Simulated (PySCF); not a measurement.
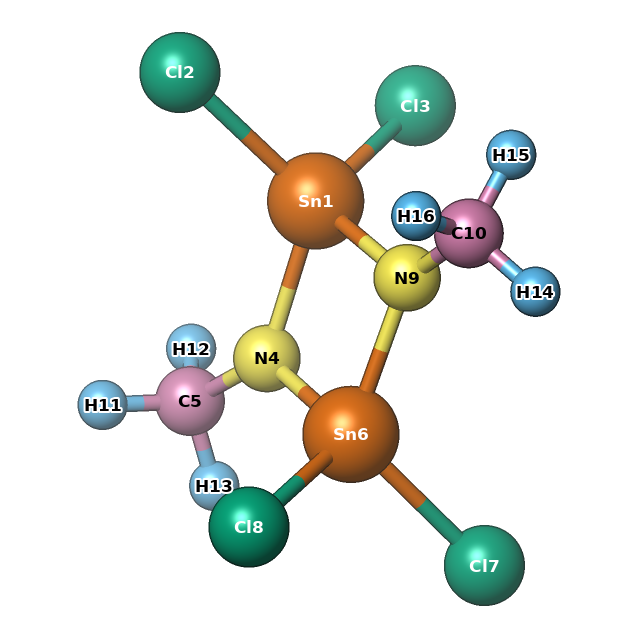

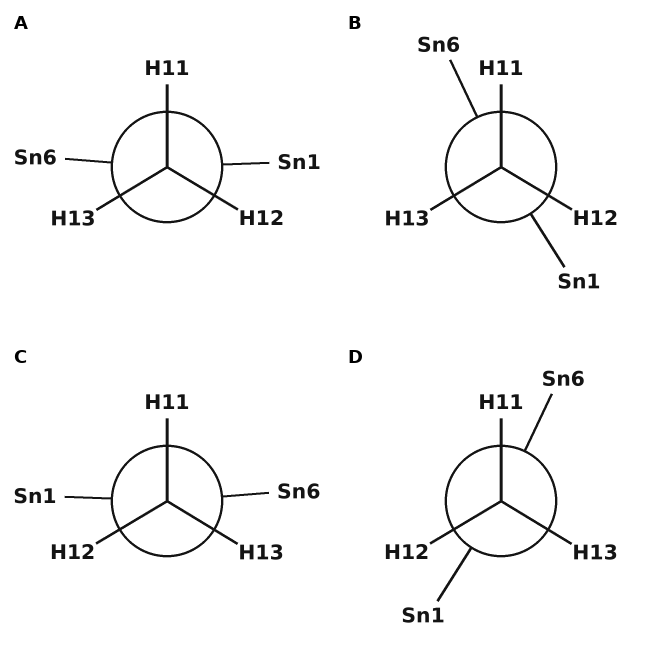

Atoms fade into the background with distance from the viewer. Bonds that would overlap in a projection are set slightly apart. The geometry was computed by an optimisation with PBE0-D3(BJ)/def2-SVP. No frequency run is at hand to confirm it as a minimum.

Q: Which Newman projection shows the view along C5–N4, with C5 in front?

A: C. The torsion angle H11–C5–N4–Sn1 is −88°, about perpendicular.

Time and hardware: the PBE0-D3(BJ)/def2-SVP geometry optimisation behind this (16 atoms in its input) took 20 min (wall time) on one thread of AMD EPYC, with a peak memory of 1.3 GiB. The host was shared, so the time is rough.
